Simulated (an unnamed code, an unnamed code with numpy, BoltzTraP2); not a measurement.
## LiCuI2 (invented, CuAu-ordered zincblende type): Seebeck coefficient, 300 K against p-type doping, fitted and tested on a withheld row

System: LiCuI2 (invented, CuAu-ordered zincblende type), 1 Li, 1 Cu and 2 I in the cell, space group P-4m2. Cell as run: a = 4.297, b = 4.297, c = 6.207 Å, angles 90.0, 90.0, 90.0°, 4 atoms. From the study “LiCuI2 (invented, CuAu-ordered zincblende type): band edges, effective masses and transport”.

Method: DFT PBEsol, scalar-relativistic, plane waves, PAW (unnamed code). Settings shared by all rows: cutoff 420 eV. Semilocal functionals usually give gaps that are too small, and light masses that are too light along with them. Spin–orbit coupling is left out, which can shift and split bands of the heavier elements. The structure was built on a prototype and is not known to exist; its stability against other structures was not tested.

Boltzmann transport in rigid bands with a constant relaxation time, without phonon drag. Mean of the diagonal.

Computed values, one withheld:

```
p-type doping (cm⁻³)  Seebeck coefficient, 300 K (μV/K)
            1.000e17                                  ?
            1.000e18                              626.7
            3.000e18                              532.3
            1.000e19                              429.4
            3.000e19                              337.2
            1.000e20                              241.4
            3.000e20                              163.4
            1.000e21                               92.4
```

What Seebeck coefficient, 300 K should the row at p-type doping = 1.000e17 cm⁻³ hold? Fit a suitable law to the other rows.

**Law.** For a non-degenerate semiconductor the Seebeck coefficient moves by (k/e) ln 10 = 198 μV/K for each decade of carriers, a straight line in log10 n. Only rows with |S| over 200 μV/K (a picked bound, near the onset of degeneracy) and past any maximum of |S| are used. In symbols, S = c0 + c1 log10 n, with Seebeck coefficient, 300 K in μV/K.

**Fit.** Least squares on 5 rows: the means are 18.9908 for log10 n and 433.4 for the value; the sums about the means are Sxx = 2.50063 and Sxy = -482.912. So c1 = Sxy/Sxx = -193.116 and c0 = 433.4 − c1 × 18.9908 = 4100.82.

```
p-type doping (cm⁻³)  log10 n  computed     fit  computed − fit
            1.000e18       18     626.7  624.73            1.97
            3.000e18   18.477     532.3  532.62           -0.32
            1.000e19       19     429.4  431.62           -2.22
            3.000e19   19.477     337.2  339.50           -2.30
            1.000e20       20     241.4  238.50            2.90
```

The slope is -193 μV/K a decade, 97 % of the non-degenerate 198.

**Prediction.** At p-type doping = 1.000e17 cm⁻³, log10 n = 17, so the law predicts 817.85 μV/K. The computed value is 825.0 μV/K, 7.15 above the prediction (0.9 % of it). The row lies beyond the fitted rows, so this is an extrapolation. The miss is 3.4 times the rms residual of the fit, 2.13.

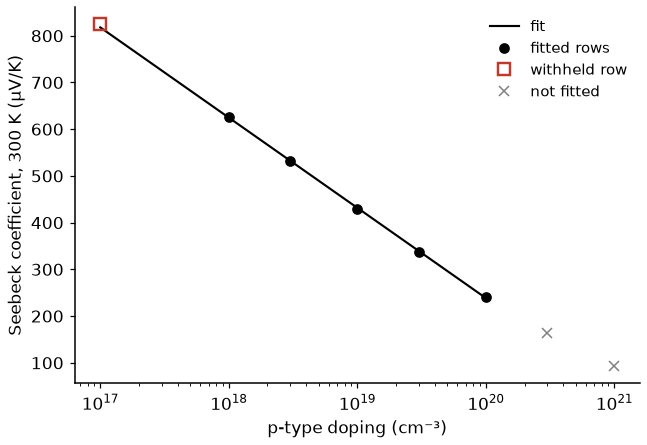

The rows, the fitted law and the withheld row.

Wall times in the study that this comes from, which may hold more runs than are used here (unnamed code, PBEsol, LiCuI2, 4 atoms, cutoff 420 eV), all on 2 threads of Intel Xeon Platinum 8559C (Emerald Rapids), shared host:

| run | k-mesh | dense mesh | runs | wall time |
| --- | --- | --- | --- | --- |
| SCF | 4×4×4 | – | 1 | 1.9 s |
| cell relaxation | 4×4×4 | – | 1 | 9.2 s |
| cell relaxation | 6×6×6 | – | 2 | 20 to 22 s each |
| SCF, dense-mesh levels and bands, from a saved state | 6×6×6 | 14×14×10 | 1 | 21 s |
| SCF and states at listed k-points, from a saved state | 6×6×6 | – | 1 | 19 s |

[Launcher and loader lines and one remark on files are left out of these logs.]

[Logs are printed without paths, hosts, clocks, repeated set-up lines and the standing remarks that a program may print on its own settings, such as how far it seeks lower states.]

[Hosts, paths, dates, database ids (printed as entryN), source tags and the programs' standing remarks are cut or masked in the printed files.]
